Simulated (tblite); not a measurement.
# Energy and gradient calculation of C$_{2}$H$_{3}$F$_{3}$

C$_{2}$H$_{3}$F$_{3}$, multiplicity 3, computed with GFN1-xTB, U-SCC (tblite 0.8.0).

The geometry is that of the parent species in another charge or spin state. The geometry comes from this level: PBE0-D4/def2-TZVP.

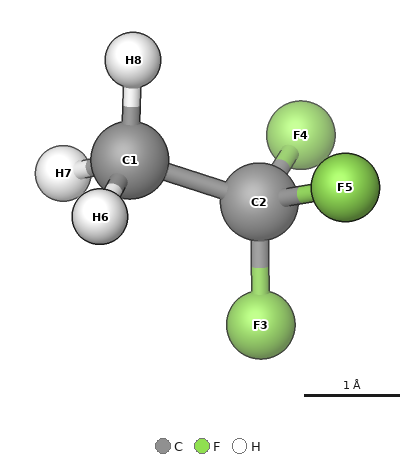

Fig. 1: The input geometry (ball-and-stick view, seen at a tilt; atoms are numbered from 1 in the order of the input). Bond lengths as drawn: C–C 1.50 Å, C–F 1.34 Å and C–H 1.09 Å.

The input (script.py)
```python
# GFN1-xTB energy and gradient
import json
import numpy as np
from tblite.interface import Calculator
from tblite.interface import symbols_to_numbers

symbols = list(map(str, np.loadtxt("start.xyz", skiprows=2, usecols=0, dtype=str, ndmin=1)))
numbers = np.array(symbols_to_numbers(symbols))
positions = np.loadtxt("start.xyz", skiprows=2, usecols=(1, 2, 3), ndmin=2) / 0.5291772

calculator = Calculator("GFN1-xTB", numbers, positions, charge=0, uhf=2)
calculator.set("verbosity", 0)
calculator.set("accuracy", 0.1)
calculator.add("spin-polarization", 1.0)
res = calculator.singlepoint()

print(f"Energy: {res.get('energy'):.8f} Eh")
eps = np.atleast_2d(res.get("orbital-energies")) * 27.211386
occ = np.atleast_2d(res.get("orbital-occupations"))
filled = occ.sum(axis=0) if eps.shape[0] == 1 else occ[0]
homo = np.nonzero(filled > 0.5)[0].max()
print(f"HOMO {eps[0, homo]:.4f} eV")
if homo + 1 < eps.shape[1]:
    print(f"LUMO {eps[0, homo + 1]:.4f} eV, gap {eps[0, homo + 1] - eps[0, homo]:.4f} eV")
mu = res.get("dipole") * 2.541746
print(f"Dipole moment: {np.linalg.norm(mu):.4f} D, components " + " ".join(f"{c:.4f}" for c in mu))
q = res.get("charges")
g = res.get("gradient")
print("atom     charge      dE/dx        dE/dy        dE/dz   (Eh/bohr)")
for i, s in enumerate(symbols):
    print(f"{s:<2}{i + 1:<3} {q[i]:9.4f} {g[i, 0]:12.7f} {g[i, 1]:12.7f} {g[i, 2]:12.7f}")
print(f"gradient norm {np.linalg.norm(g):.6f} Eh/bohr")
out = {k: np.asarray(res.get(k)).tolist() for k in ("energy", "gradient", "charges", "dipole", "orbital-energies", "orbital-occupations")}
out.update(symbols=symbols, positions=(positions * 0.529177210903).tolist())
json.dump(out, open("results.json", "w"))
```

File start.xyz
```
8

C     -0.615400    -0.141500     0.471500
C      0.557600     0.109900    -0.423700
F      1.692800    -0.382000     0.093900
F      0.395200    -0.458200    -1.627700
F      0.754200     1.420300    -0.629900
H     -0.441600     0.335800     1.434900
H     -0.738000    -1.214600     0.611200
H     -1.512600     0.273100     0.014000
```

Hardware: 1 thread of Intel Xeon @ 2.70GHz, 189 GiB of memory available, shared host.

Run as:
```bash
python script.py
```

Output
```
Energy: -20.92378771 Eh
HOMO -4.9458 eV
LUMO -3.1879 eV, gap 1.7579 eV
Dipole moment: 0.4351 D, components -0.3411 -0.0724 0.2603
atom     charge      dE/dx        dE/dy        dE/dz   (Eh/bohr)
C 1      0.1308   -0.0118055   -0.0025860    0.0090311
C 2      0.6543   -0.0143046   -0.0030115    0.0109091
F 3     -0.2090    0.0000370   -0.0000568    0.0000955
F 4     -0.2090   -0.0000709   -0.0000736   -0.0000873
F 5     -0.2089   -0.0000403    0.0000681    0.0000297
H 6     -0.0528    0.0085264    0.0016578   -0.0069612
H 7     -0.0528    0.0086777    0.0023011   -0.0066298
H 8     -0.0528    0.0089801    0.0017010   -0.0063872
gradient norm 0.030547 Eh/bohr
```

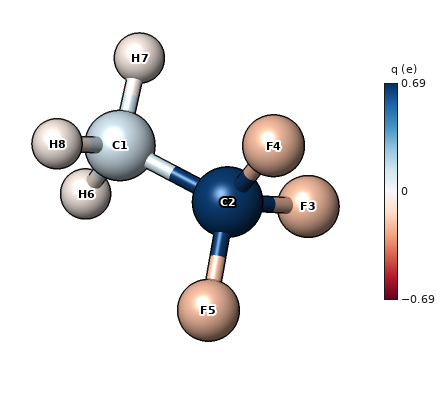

Fig. 2: Mulliken charges, as the colour of each atom (ball-and-stick view, seen at a tilt; atoms are numbered from 1 in the order of the input). By element: C +0.13 to +0.65, F −0.21 and H −0.05 e.

Results in brief

```csv
quantity,value
outcome,converged
total energy,−20.923788 hartree
basis functions,26
largest force,0.938 eV/Å
dipole moment,0.44 D
peak memory,0.067 GiB
```

Run time: the tblite run behind this (8 atoms in its input) needed 0.16 s of wall time on one thread of Intel Xeon at 2.7 GHz. The machine was shared with other jobs.
